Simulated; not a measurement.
# C$_{4}$H$_{9}$F$_{2}$Ga (SMILES CC(C)[CH2][Ga]([F])[F]): what the fields show

Input

```
crystal:
  periodic: [false, false, false]
  atoms:
    - {symbol: C, position_ang: [-0.356928, -1.351356, -0.823984]}
    - {symbol: C, position_ang: [0.328867, -0.697607, 0.366088]}
    - {symbol: C, position_ang: [1.625406, -0.020692, -0.051904]}
    - {symbol: C, position_ang: [-0.603298, 0.274939, 1.082153]}
    - {symbol: Ga, position_ang: [-1.195956, 1.775197, -0.017237]}
    - {symbol: F, position_ang: [-2.290944, 3.020984, 0.540099]}
    - {symbol: F, position_ang: [-0.733666, 2.091855, -1.678215]}
    - {symbol: H, position_ang: [0.286785, -2.104343, -1.284387]}
    - {symbol: H, position_ang: [-1.287943, -1.842891, -0.529314]}
    - {symbol: H, position_ang: [-0.590069, -0.608065, -1.594826]}
    - {symbol: H, position_ang: [0.577957, -1.487346, 1.087473]}
    - {symbol: H, position_ang: [2.126574, 0.445171, 0.800734]}
    - {symbol: H, position_ang: [1.435210, 0.753883, -0.803305]}
    - {symbol: H, position_ang: [2.318920, -0.739124, -0.494896]}
    - {symbol: H, position_ang: [-1.512389, -0.222531, 1.434977]}
    - {symbol: H, position_ang: [-0.128516, 0.711926, 1.966544]}
basis:
  gaussian: {orbitals: def2-TZVPP}
hamiltonian: {xc: pbe0, dispersion: d4}
output: {orbitals: {seedname: orbitals}}
```

Run with:

```sh
dft run in.yaml --threads 4 --pin off --events-out ev --progress --plain --max-ram 11315MiB
```

Geometry: PBE0-D4/def2-TZVP.

Theory: RKS PBE0-D4/def2-TZVPP.

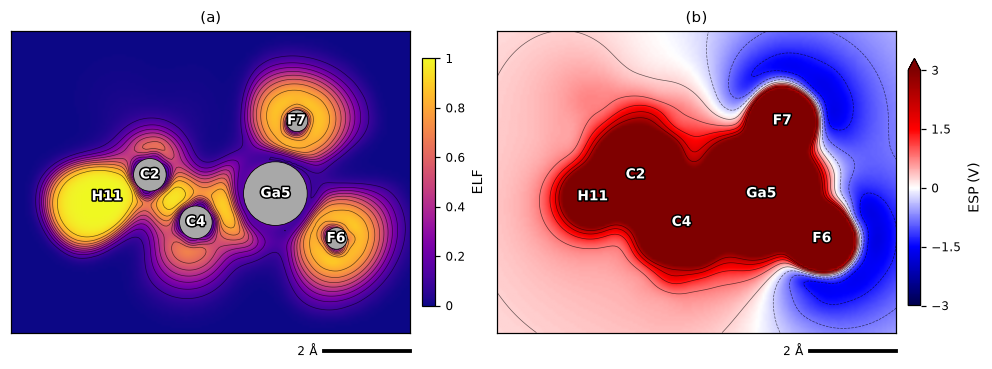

Figure 1. (a) electron localisation function; (b) electrostatic potential on the plane of atoms C4, Ga5 and F6. Grey discs cover the atomic cores in the ELF map.

**Interpret the plot.**

The plane passes through C, Ga, F and H nuclei. C–C (1.53 Å): the ELF peaks at about 0.95 between the atoms: localised, covalent bonding. Ga–F (1.75 Å): the ELF peaks at about 0.80 in the valence shell of F, 0.5 Å from its nucleus, and is about 0.20 at the midpoint. C–Ga (1.95 Å): the ELF peaks at about 0.90 in the valence shell of C, 0.7 Å from its nucleus, and is about 0.55 at the midpoint. C–H (1.10 Å): the ELF climbs to about 1 towards the hydrogen, as it does in any bond to H; an ordinary covalent bond to hydrogen. The ELF also peaks beside F6 and F7, away from the bonds: lone-pair regions. In this plane, outside the dense part of the molecule, the potential is most negative (−1.7 V) near F6.

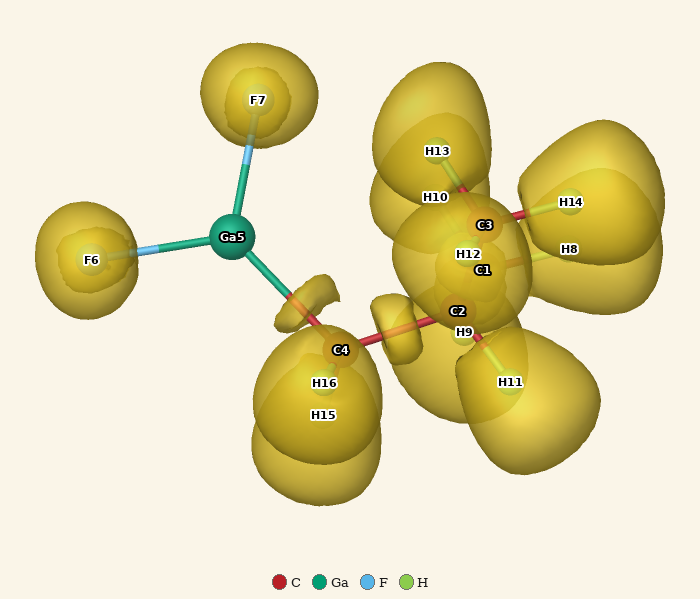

Figure 2. Isosurface of the electron localisation function at 0.8 (yellow), seen from one side. Only the valence region is drawn (cores and ρ < 0.01 e/Å³ removed).

**Where are the electrons localised?**

The ELF exceeds this value in three regions between bonded C–C atoms (shared pairs), nine regions around hydrogen nuclei, one lobe of the valence shell of C pointing towards Ga (polar bonds) and two regions wrapped around F (the valence shell of each).


C–C (1.52 Å): the ELF peaks at about 0.95 between the atoms, as expected for a covalent bond.

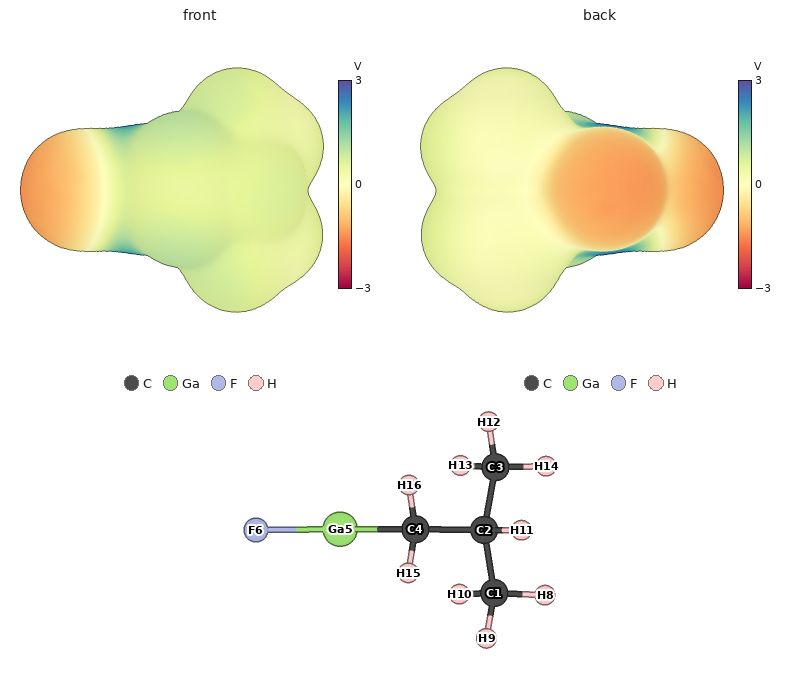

Figure 3. The electrostatic potential painted on the density surface at 0.001 e/bohr³, seen from the front and from behind; the colour scale runs from red (negative) to blue (positive). The bare structure is drawn below in the same view.

**Describe the electrostatic potential map.**

The most negative region (about −1.4 V) lies over F6 and F7, the most positive (about +2.5 V) over Ga5.
